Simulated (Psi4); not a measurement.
# Run report: C3H4F2 (charge +1), energy and gradient calculation (part 1 of 2)

- system: C3H4F2, charge +1, multiplicity 2
- method: wB97X/6-31G*, UKS (Psi4 1.11)

The geometry is that of the parent species in another charge or spin state. The geometry comes from this level: PBE0-D4/def2-TZVP.

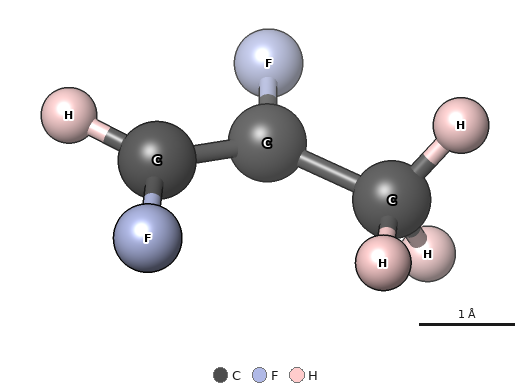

Figure 1. The structure (ball-and-stick view, seen at a tilt).

### Results in brief

| quantity | value |
| --- | --- |
| outcome | converged |
| total energy | −315.944738 hartree |
| basis functions | 78 |
| largest force | 6.974 eV/Å |
| ⟨S²⟩ | 0.752 |
| hardware | 1 thread of Intel Xeon (Granite Rapids), 64 GiB of memory available, shared host |
| wall time | 24 s |
| peak memory | 1.3 GiB |

### Input file (job.in)
```
memory 2200 MB

molecule m {
  1 2
  C     -0.083600    -0.905600    -0.707100
  C      0.463600     0.193800     0.110900
  F      1.803900     0.306600     0.067200
  C     -0.190800     1.061800     0.864700
  F     -1.525900     1.018200     0.962800
  H     -1.168900    -0.934100    -0.623300
  H      0.324300    -1.864700    -0.376800
  H      0.189000    -0.770100    -1.757300
  H      0.276900     1.847900     1.441900
  units angstrom
  symmetry c1
}

set reference uks
set puream true
set e_convergence 1e-09
set d_convergence 1e-08
set scf_type pk
set dft_radial_points 99
set dft_spherical_points 590
set maxiter 100

energy_value, wavefunction = gradient("wb97x/6-31G*", return_wfn=True)
oeprop(wavefunction, "MAYER_INDICES", "MULLIKEN_CHARGES", "DIPOLE")
```

Run as:
```bash
psi4 job.in job.out -n 1
```

### Log
```
Psi4 1.11 release

gradient() will perform analytic gradient computation.

   => Loading Basis Set <=

    Name: 6-31G*
    Role: ORBITAL
    Keyword: BASIS

         ---------------------------------------------------------
                                   SCF
                              UKS Reference
                        1 Threads,   2098 MiB Core
         ---------------------------------------------------------

  ==> Geometry <==

    Molecular point group: c1
    Full point group: C1

    Geometry (in Angstrom), charge = 1, multiplicity = 2:

       Center              X                  Y                   Z               Mass
    ------------   -----------------  -----------------  -----------------  -----------------
         C           -0.175493717089    -1.259762351046    -0.982187560151    12.000000000000
         C            0.371706282911    -0.160362351046    -0.164187560151    12.000000000000
         F            1.712006282911    -0.047562351046    -0.207887560151    18.998403162730
         C           -0.282693717089     0.707637648954     0.589612439849    12.000000000000
         F           -1.617793717089     0.664037648954     0.687712439849    18.998403162730
         H           -1.260793717089    -1.288262351046    -0.898387560151     1.007825032230
         H            0.232406282911    -2.218862351046    -0.651887560151     1.007825032230
         H            0.097106282911    -1.124262351046    -2.032387560151     1.007825032230
         H            0.185006282911     1.493737648954     1.166812439849     1.007825032230

  Running in c1 symmetry.

  Rotational constants: A =      0.30234  B =      0.12722  C =      0.09107 [cm^-1]
  Rotational constants: A =   9063.84334  B =   3814.08041  C =   2730.08829 [MHz]
  Nuclear repulsion =  172.975178843140895

  Charge       = 1
  Multiplicity = 2
  Electrons    = 39
  Nalpha       = 20
  Nbeta        = 19

  ==> Algorithm <==

  SCF Algorithm Type is PK.
  DIIS enabled.
  MOM disabled.
  Fractional occupation disabled.
  Guess Type is SAD.
  Energy threshold   = 1.00e-09
  Density threshold  = 1.00e-08
  Integral threshold = 1.00e-12

  ==> Primary Basis <==

  Basis Set: 6-31G*
    Blend: 6-31G*
    Number of shells: 38
    Number of basis functions: 78
    Number of Cartesian functions: 83
    Spherical Harmonics?: true
    Max angular momentum: 2

  ==> DFT Potential <==

   => LibXC <=

    Version 7.1.2

   => Composite Functional: WB97X <=

    wB97X Hyb-GGA Exchange-Correlation Functional

    Deriv               =              1
    GGA                 =           TRUE
    Meta                =          FALSE

    Exchange Hybrid     =           TRUE
    MP2 Hybrid          =          FALSE

   => Exchange-Correlation Functionals <=

    1.0000   wB97X range-separated functional

   => Exact (HF) Exchange <=

    0.8423            HF,LR [omega = 0.3000]
    0.1577               HF

   => LibXC Density Thresholds  <==

    XC_HYB_GGA_XC_WB97X:  1.00E-14

   => Molecular Quadrature <=

    Radial Scheme          =       TREUTLER
    Pruning Scheme         =           NONE
    Nuclear Scheme         =       TREUTLER

    Blocking Scheme        =         OCTREE
    BS radius alpha        =              1
    Pruning alpha          =              1
    Radial Points          =             99
    Spherical Points       =            590
    Total Points           =         494517
    Total Blocks           =           3560
    Max Points             =            256
    Max Functions          =             77
    Weights Tolerance      =       1.00E-15

  ==> Integral Setup <==

  Using in-core PK algorithm.
   Calculation information:
      Number of atoms:                   9
      Number of AO shells:              38
      Number of primitives:             91
      Number of atomic orbitals:        83
      Number of basis functions:        78

      Integral cutoff                 1.00e-12
      Number of threads:                 1

  Performing in-core PK
  Using 14243463 doubles for integral storage.
  We computed 255762 shell quartets total.
  Whereas there are 274911 unique shell quartets.

  Computing range-separated integrals for PK
  We computed 255762 wK shell quartets total.
  Whereas there are 274911 wK unique shell quartets.

  ==> DiskJK: Disk-Based J/K Matrices <==

    J tasked:                  Yes
    K tasked:                  Yes
    wK tasked:                 Yes
    Omega:               3.000E-01
    Memory [MiB]:              631
    Schwarz Cutoff:          1E-12

  Cached 100.0% of DFT collocation blocks in 0.920 [GiB].

  Minimum eigenvalue in the overlap matrix is 3.2521214641E-03.
  Reciprocal condition number of the overlap matrix is 6.7940220957E-04.
    Using symmetric orthogonalization.

  ==> Pre-Iterations <==

  SCF Guess: Superposition of Atomic Densities via on-the-fly atomic UHF (no occupation information).

   -------------------------
    Irrep   Nso     Nmo
   -------------------------
     A         78      78
   -------------------------
    Total      78      78
   -------------------------

  ==> Iterations <==

                        Total Energy        Delta E     RMS |[F,P]|

   @UKS iter SAD:  -315.62672562898018   -3.15627e+02   0.00000e+00
   @UKS iter   1:  -315.87310547585918   -2.46380e-01   4.92563e-03 DIIS/ADIIS
   @UKS iter   2:  -315.91375650470599   -4.06510e-02   3.42428e-03 DIIS/ADIIS
   @UKS iter   3:  -315.94251992949381   -2.87634e-02   9.71320e-04 DIIS/ADIIS
   @UKS iter   4:  -315.94437552880328   -1.85560e-03   2.93205e-04 DIIS/ADIIS
   @UKS iter   5:  -315.94468335308562   -3.07824e-04   7.34905e-05 DIIS
   @UKS iter   6:  -315.94472682295776   -4.34699e-05   2.60778e-05 DIIS
   @UKS iter   7:  -315.94473690594356   -1.00830e-05   7.20970e-06 DIIS
   @UKS iter   8:  -315.94473747762112   -5.71678e-07   4.63310e-06 DIIS
   @UKS iter   9:  -315.94473756918319   -9.15621e-08   1.56597e-06 DIIS
   @UKS iter  10:  -315.94473758170989   -1.25267e-08   4.74835e-07 DIIS
   @UKS iter  11:  -315.94473758344242   -1.73253e-09   2.02601e-07 DIIS
   @UKS iter  12:  -315.94473758383117   -3.88752e-10   7.63196e-08 DIIS
   @UKS iter  13:  -315.94473758391490   -8.37304e-11   2.06507e-08 DIIS
   @UKS iter  14:  -315.94473758392024   -5.34328e-12   8.65368e-09 DIIS
  Energy and wave function converged.

  ==> Post-Iterations <==

   Electrons on quadrature grid:
      Nalpha   =   20.0000001117 ; deviation = 1.117e-07
      Nbeta    =   19.0000001933 ; deviation = 1.933e-07
      Ntotal   =   39.0000003050 ; deviation = 3.050e-07

   @Spin Contamination Metric:   2.302880238E-03
   @S^2 Expected:                7.500000000E-01
   @S^2 Observed:                7.523028802E-01
   @S   Expected:                5.000000000E-01
   @S   Observed:                5.000000000E-01

    Orbital Energies [Eh]
    ---------------------

    Alpha Occupied:

       1A    -25.063776     2A    -25.053669     3A    -10.682954
       4A    -10.672050     5A    -10.498909     6A     -1.638429
       7A     -1.628346     8A     -1.236511     9A     -1.109595
      10A     -0.986176    11A     -0.941783    12A     -0.910304
      13A     -0.889308    14A     -0.844164    15A     -0.834319
      16A     -0.785898    17A     -0.755583    18A     -0.746263
      19A     -0.731264    20A     -0.651955

    Alpha Virtual:

      21A     -0.183013    22A     -0.089832    23A      0.005486
      24A      0.020292    25A      0.056228    26A      0.073928
      27A      0.076079    28A      0.158751    29A      0.225833
      30A      0.342803    31A      0.355222    32A      0.418561
      33A      0.421166    34A      0.443663    35A      0.461256
      36A      0.519486    37A      0.549633    38A      0.618811
      39A      0.704493    40A      0.767302    41A      0.786417
      42A      0.840446    43A      0.858584    44A      0.900389
      45A      1.045741    46A      1.073481    47A      1.074189
      48A      1.140483    49A      1.157928    50A      1.160267
      51A      1.253017    52A      1.273215    53A      1.293900
      54A      1.354735    55A      1.565514    56A      1.573957
      57A      1.604212    58A      1.636218    59A      1.666751
      60A      1.683728    61A      1.779064    62A      1.805880
      63A      1.810709    64A      1.850128    65A      1.875943
      66A      2.013677    67A      2.032117    68A      2.064280
      69A      2.108343    70A      2.143580    71A      2.274916
      72A      2.337235    73A      2.353165    74A      2.399828
      75A      2.700733    76A      2.768836    77A      2.923893
      78A      3.056379

    Beta Occupied:

       1A    -25.060010     2A    -25.050717     3A    -10.680212
       4A    -10.667817     5A    -10.498906     6A     -1.627844
       7A     -1.619895     8A     -1.208341     9A     -1.100187
      10A     -0.977308    11A     -0.934910    12A     -0.904105
      13A     -0.851230    14A     -0.829374    15A     -0.809892
      16A     -0.779989    17A     -0.741959    18A     -0.739154
      19A     -0.728871

    Beta Virtual:

      20A     -0.351329    21A     -0.119866    22A     -0.079875
      23A      0.015630    24A      0.022206    25A      0.058635
      26A      0.077483    27A      0.085370    28A      0.163065
      29A      0.235643    30A      0.355049    31A      0.357726
      32A      0.421655    33A      0.427754    34A      0.444879
      35A      0.474720    36A      0.524251    37A      0.550856
      38A      0.621009    39A      0.708841    40A      0.771244
      41A      0.788253    42A      0.842637    43A      0.861878
      44A      0.902007    45A      1.067193    46A      1.077312
      47A      1.093296    48A      1.144827    49A      1.162052
      50A      1.180157    51A      1.255304    52A      1.289701
      53A      1.296707    54A      1.372661    55A      1.568746
      56A      1.586496    57A      1.609703    58A      1.645003
      59A      1.672791    60A      1.688346    61A      1.784469
      62A      1.820541    63A      1.821666    64A      1.866444
      65A      1.889176    66A      2.027213    67A      2.039025
      68A      2.071203    69A      2.111493    70A      2.155583
      71A      2.291383    72A      2.347562    73A      2.374121
      74A      2.425174    75A      2.706593    76A      2.775536
      77A      2.929667    78A      3.063686

    Final Occupation by Irrep:
              A
    DOCC [    19 ]
    SOCC [     1 ]
    NA   [    20 ]
    NB   [    19 ]

  @UKS Final Energy:  -315.94473758392024

   => Energetics <=

    Nuclear Repulsion Energy =            172.9751788431408954
    One-Electron Energy =                -767.1532572331741449
    Two-Electron Energy =                 305.4689246299461729
    DFT Exchange-Correlation Energy =     -27.2355838238331351
    Empirical Dispersion Energy =           0.0000000000000000
    VV10 Nonlocal Energy =                  0.0000000000000000
    Total Energy =                       -315.9447375839202437

  UHF NO Occupations:
  HONO-2 :   18  A 1.9997134
  HONO-1 :   19  A 1.9997072
  HONO-0 :   20  A 1.0000000
  LUNO+0 :   21  A 0.0002928
  LUNO+1 :   22  A 0.0002866
  LUNO+2 :   23  A 0.0002775
  LUNO+3 :   24  A 0.0001397

Computation Completed

Properties will be evaluated at   0.000000,   0.000000,   0.000000 [a0]

Properties computed using the SCF density matrix

 Multipole Moments:

 ------------------------------------------------------------------------------------
     Multipole            Electronic (a.u.)      Nuclear  (a.u.)        Total (a.u.)
 ------------------------------------------------------------------------------------

 L = 1.  Multiply by 2.5417464519 to convert [e a0] to [Debye]
 Dipole X            :          0.7494011           -0.7884857           -0.0390846
 Dipole Y            :          3.4172631           -3.5230052           -0.1057420
 Dipole Z            :          2.6374903           -2.7174307           -0.0799404
 Magnitude           :                                                    0.1382008
```
